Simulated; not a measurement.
# LaBi (honeycomb monolayer): the gap up the ladder of methods, part 2 of 2

Wanted: a ladder of band gaps for LaBi (honeycomb monolayer), from density functionals to G0W0.

Density functionals, hybrids and G0W0, plane waves, PAW. Known limits of the many-body steps: finite bands, screening cutoff and k mesh; no spin-orbit coupling in G0W0; screening cutoff under 40 eV in some runs.

So far. Step 5 (PBE0 on the 3×3×1 mesh): Over mesh and listed points the gap is 2.583 eV, from k = (0.500, 0.000, 0.000) to k = Γ. The least direct gap found is 2.672 eV, at k = Γ. On the 3×3×1 mesh alone the same run gives 2.672 eV, so that mesh misses an edge of PBE0: 2.672 − 2.583 = +0.089 eV. PBE0 against HSE06: 2.583 − 1.934 = +0.649 eV, with the same mesh, files and cutoff, and both edges at the same k points.

In doubt: masses and optical values from hybrid runs of this build are listed as unsure (step 7), which bears on the screening that GW takes from such a start.

## 7. G0W0@HSE06, 3×3×1 mesh, 362 empty bands, screening to 42 eV

This step: G0W0 on HSE06, plane waves, PAW.

File input.yaml:

```yaml
crystal:
  lattice:
    - [5.4052815204, 0.0, 0.0]
    - [-2.7026407602, 4.6811111113, 0.0]
    - [0.0, 0.0, 23.2]
  atoms:
    - { symbol: La, position: [0.3333333333, 0.6666666667, 0.4995783289] }
    - { symbol: Bi, position: [0.6666666667, 0.3333333333, 0.5004216711] }
  periodic: [true, true, false]
kpoints:
  mp_grid: { grid: [3, 3, 1] }
hamiltonian:
  xc: hse06
scf:
  occupations: { method: fixed }
gw:
  n_empty_bands: 362
  ecut_chi: 42.0
  qp_bands: [v2, c2]
  qp_kpoints: band_edges
  screening: { model: contour_deformation }
```

Launch:

```console
$ dft run input.yaml --threads 4 --pin off --max-ram 13824MiB --backend cpu --events-out ev --progress --plain --runs-dir out
```

Numbers of over 12 decimals in the logs are rounded to 6 here.

What it wrote:

```text
[...]
Crystal: 2 atoms, lattice volume = 587.023 Å³
Basis set: ecut = 420 eV, 11447 PW (Γ)
Bands: 17, of which v1, the nominal top of the filled ones, is band 13 counted from 1 (12 counted from 0)
Symmetry: 6 space group operations
[...]
k-points: 3 of 9 (time reversal used)
[...]
SCF iter   1: F=—  HF=-18646.606209 eV  |F-HF|=—  |Δ(HF+E_count)|=         —  Δρ=1.32e-3  dr2=2.03e-2  ethr=1.77e-3  ⟨swp⟩=7.3  Hψ=255  notcnv=0
[...]
1    14     -2.0482    -4.1893    -3.2821    -7.9035  0.7479    -1.6085    -1.6162  root
     1    15     -1.7772    -6.6933    -3.6267   -10.9636  0.7236    -1.1158    -1.1336  root
     2    12     -4.8070   -11.9852     0.7529   -10.7636  0.7415    -5.2827    -5.2756  root
     2    13     -4.4935   -13.5415     1.0612   -12.0979  0.7594    -4.8800    -4.8759  root
     2    14     -2.3624    -7.7071    -2.9011   -11.3581  0.7515    -1.5953    -1.6125  root
     2    15     -2.2855    -5.8690    -3.1401    -9.5900  0.7462    -1.6929    -1.7046  root
[key lines of the parts left out:]
Free energy (F): -18655.115290 eV
Fermi energy:    -4.488802 eV
```

Elapsed: 5.6 min, on 4 threads of Arm Neoverse V1, shared host; peak memory 2.5 GiB; 21 min of CPU time.

This step gave:

```yaml
bands_summed: 375
plane_waves_in_the_screening_matrix: 355
g0w0_gap_over_the_corrected_points: 2.716 eV
k_of_the_valence_top: 0.3333, 0.3333, 0
k_of_the_conduction_bottom: 0, 0, 0
starting_gap_on_the_mesh: 1.983 eV
z_at_the_valence_top: 0.7594
z_at_the_conduction_bottom: 0.7764
least_direct_g0w0_gap_over_the_corrected_points: 2.855 eV
```

Over all 3 irreducible mesh points the G0W0 gap is 2.716 eV, from k = (0.333, 0.333, 0.000) to k = Γ. The HSE06 gap of this run on the mesh is 1.983 eV. Other states bound it: the two that bound the G0W0 gap lie 1.988 eV apart in HSE06, so state for state the correction is 2.716 − 1.988 = +0.728 eV, while gap against gap it is 2.716 − 1.983 = +0.733 eV. G0W0@HSE06 against G0W0@PBE with 375 bands (a further run, in the table below): 2.716 − 2.627 = +0.089 eV, with the same mesh, files and cutoffs, and both edges at the same k points.

## 8. All levels together

Each gap is the least one over the points named; times are wall times on shared hosts, not benchmarks. A G0W0 time includes the run's own self-consistent start. Runs with listed points see these and the mesh alone, so an edge that moves elsewhere is missed. Rows marked * are further runs, not shown as steps, whose inputs differ from the G0W0 step on the same start in the columns given; solver thresholds can differ too. Symmetry makes (0.500, 0.000, 0.000) and (0.000, -0.500, 0.000) one point.

```csv
level,mesh,"files, cutoff","bands summed, screening",points,gap (eV),valence top,conduction bottom,least direct gap (eV),time
PBE,3×3×1,"soft_2 PAW, 420 eV",-,mesh and path,1.267,"(0.433, 0.133, 0.000)",Γ,1.411,5.2 s
PBE+SOC,6×6×1,"soft_2 PAW, 420 eV",-,mesh and path,1.007,"(0.333, 0.333, 0.000)",Γ,1.256,40 s
HSE06,3×3×1,"soft_2 PAW, 420 eV",-,mesh and listed points,1.934,"(0.500, 0.000, 0.000)",Γ,1.983,61 s
PBE0,3×3×1,"soft_2 PAW, 420 eV",-,mesh and listed points,2.583,"(0.500, 0.000, 0.000)",Γ,2.672,58 s
G0W0@PBE*,3×3×1,"soft_2 PAW, 420 eV","141, 21 eV",all 3 irreducible mesh points,2.551,"(0.333, 0.333, 0.000)",Γ,2.776,13 s
G0W0@PBE*,3×3×1,"soft_2 PAW, 420 eV","375, 42 eV",all 3 irreducible mesh points,2.627,"(0.333, 0.333, 0.000)",Γ,2.816,62 s
G0W0@PBE,3×3×1,"soft_2 PAW, 420 eV","793, 70 eV",all 3 irreducible mesh points,2.703,"(0.333, 0.333, 0.000)",Γ,2.853,5 min
G0W0@PBE*,3×3×1,"soft_2 PAW, 420 eV","1447, 105 eV",all 3 irreducible mesh points,2.753,"(0.333, 0.333, 0.000)",Γ,2.878,14 min
G0W0@PBE*,6×6×1,"soft_2 PAW, 420 eV","375, 42 eV",all 7 irreducible mesh points,2.277,"(0.000, -0.500, 0.000)",Γ,2.789,3.4 min
G0W0@HSE06,3×3×1,"soft_2 PAW, 420 eV","375, 42 eV",all 3 irreducible mesh points,2.716,"(0.333, 0.333, 0.000)",Γ,2.855,5.6 min
```

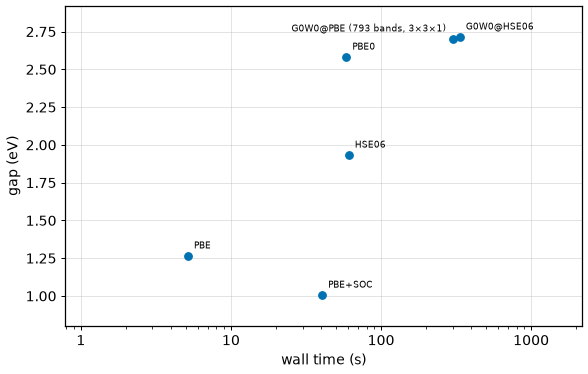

Gap against wall time for the runs shown as steps.

## 9. Outcome

* PBE, over mesh and path: 1.267 eV
* PBE+SOC, over mesh and path: 1.007 eV
* HSE06, over mesh and listed points: 1.934 eV
* PBE0, over mesh and listed points: 2.583 eV
* G0W0@PBE (793 bands, 3×3×1), over all 3 irreducible mesh points: 2.703 eV
* G0W0@HSE06, over all 3 irreducible mesh points: 2.716 eV
* known limits: finite bands, screening cutoff and k mesh; no spin-orbit coupling in G0W0; screening cutoff under 40 eV in some runs

In words: The rows run from 1.007 eV (PBE+SOC) to 2.753 eV (G0W0@PBE (1447 bands, 3×3×1)). They differ in mesh, bands and screening cutoff of G0W0 and the points over which the gap was sought as well as in level, so only pairs that share these are like for like. PBE0 against HSE06: 2.583 − 1.934 = +0.649 eV, with the same mesh, files and cutoff, and both edges at the same k points. G0W0@HSE06 against G0W0@PBE with 375 bands: 2.716 − 2.627 = +0.089 eV, with the same mesh, files and cutoffs, and both edges at the same k points. G0W0@PBE (793 bands, 3×3×1) moves the gap of its own start on the mesh by 2.703 − 1.284 = +1.419 eV, between the same two levels. Over mesh and path, PBE puts the valence top at k = (0.433, 0.133, 0.000), where no G0W0 correction was computed. The G0W0 gap over the whole zone is therefore not known from this run; at its settings it can only be equal to or under the 2.703 eV found, and no correction is carried over from another point. For the start itself the gap is 1.267 eV over mesh and path and 1.284 eV on the mesh of the G0W0 run. G0W0@HSE06 moves the gap of its own start on the mesh by 2.716 − 1.983 = +0.733 eV, with other states at the edges (they lie 1.988 eV apart at the start). Over mesh and listed points, HSE06 puts the valence top at k = (0.500, 0.000, 0.000), where no G0W0 correction was computed. The G0W0 gap over the whole zone is therefore not known from this run; at its settings it can only be equal to or under the 2.716 eV found, and no correction is carried over from another point. For the start itself the gap is 1.934 eV over mesh and listed points and 1.983 eV on the mesh of the G0W0 run. What spin-orbit coupling does to the G0W0 levels was not computed, so no sum with the G0W0 gap is formed. For G0W0@PBE: from 141 bands and 21 eV to 1447 bands and 105 eV the gap moves by 2.753 − 2.551 = +0.202 eV (rung by rung 2.551, 2.627, 2.703, 2.753 eV); bands and screening cutoff rise together, so their parts are not told apart. A line in one over the bands through the two highest rungs gives 2.753 + (2.753 − 2.703) × 793 / (1447 − 793) = 2.814 eV, and through the pair below 2.703 + (2.703 − 2.627) × 375 / (793 − 375) = 2.771 eV. The two differ by 0.043 eV, not under the 0.030 eV asked, so the law does not hold well over these rungs and the limit is not known. The other G0W0 rows are shown at one basis each (375 bands), so their distance from the limit is not known here. With the 6×6×1 mesh in place of the 3×3×1 mesh and all else as in the G0W0@PBE row with 375 bands, the gap differs by 2.277 − 2.627 = −0.350 eV, and that of the start by 1.267 − 1.284 = −0.017 eV; an edge lies at another k point, so this need not be the shift of one pair of states. For G0W0@PBE (793 bands, 3×3×1): the program marks 3 of the 12 corrected levels as in doubt (Z under floor, energies apart, Σc rises), neither edge state among them. The G0W0 runs are scalar-relativistic. The cell holds La; where the f levels lie against the gap was not analysed here. G0W0 is shown with one set of atomic data (soft_2 PAW), so the error from the files is not known here. A screening cutoff under 40 eV is crude: G0W0@PBE with 141 bands at 21 eV.

[Paths, hosts, dates, memory and timing lines, banners, echoed tables and standing remarks are left out of the program output.]

[Logs are printed without paths, hosts, clocks, repeated set-up lines and the standing remarks that a program may print on its own settings, such as how far it seeks lower states.]

[Runs of the session that timed out or met a known fault of the program may be left out.]

[Cells called generated may have been cut or substituted from an entry of the Crystallography Open Database or the Materials Project.]

[Hosts, paths, dates, database ids (printed as entryN), source tags and the programs' standing remarks are cut or masked in the printed files.]
